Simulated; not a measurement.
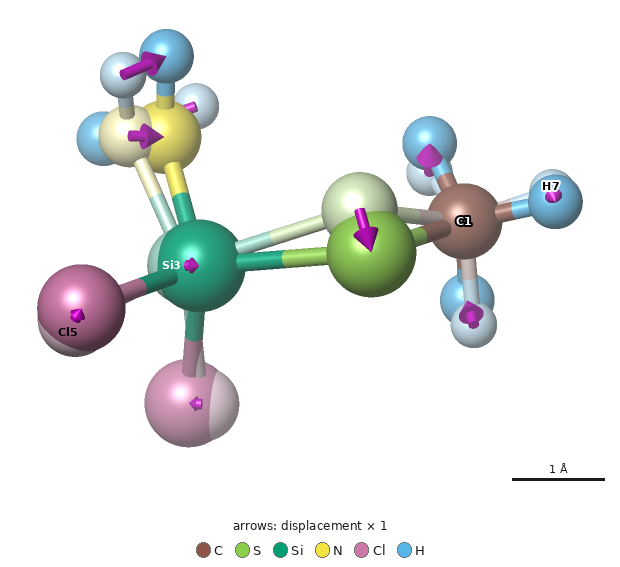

A relaxation of CH5Cl2NSSi. The starting structure is drawn faded, the final one solid; purple arrows show the displacements, at their true length. The two geometries are superimposed by the best rigid fit.

A ball-and-stick model, seen at a tilt.

The run was meant to prepare an end point of a later path (hydrogen shift) calculation, from a guessed geometry; whether the relaxed structure still is that end point isn't judged here.

Level of theory: RKS BHLYP-D4/6-31G*. Set-up: no spin polarisation; force threshold 0.02 eV/Å; at most 50 steps.

### Which element moves most?

Hydrogen: up to 1.09 Å, against 0.52 Å for sulfur.

### Describe the change and its energy.

Over 16 accepted moves (19 points after the start) the energy falls by 93.7 kJ/mol. The largest force component goes from 5.8 to 0.016 eV/Å. The line search rejected the trial steps at points 5, 9, 14 of the run, counted from 0. The largest move after the best rigid fit is that of an H atom, 1.09 Å. Largest moves by element: H 1.09 Å, S 0.52 Å, N 0.41 Å, Si 0.16 Å, Cl 0.16 Å, C 0.08 Å. Some distances before and after: C–H 1.174 → 1.083 Å, H–N 0.935 → 1.004 Å, H–N 1.064 → 1.004 Å, Cl–Si 2.008 → 2.056 Å. Among the angles between lasting bonds that change: Si–N–H 104.7° → 120.7°, N–Si–Cl 115.5° → 104.9°, S–Si–N 103.3° → 111.2°. Among other motions, groups turn about S–Si by about 25°.

Cost: the BHLYP-D4/6-31G* relaxation behind this (11 atoms in its input) took 1.8 min of wall time on 2 threads of Arm Neoverse V1, with a peak memory of 0.31 GiB. The command was `dft run input.yaml --threads 2 --pin off --max-ram 3072MiB --backend cpu --events-out ev --progress --plain --runs-dir out`. The host was shared with other jobs. The program was a development build.
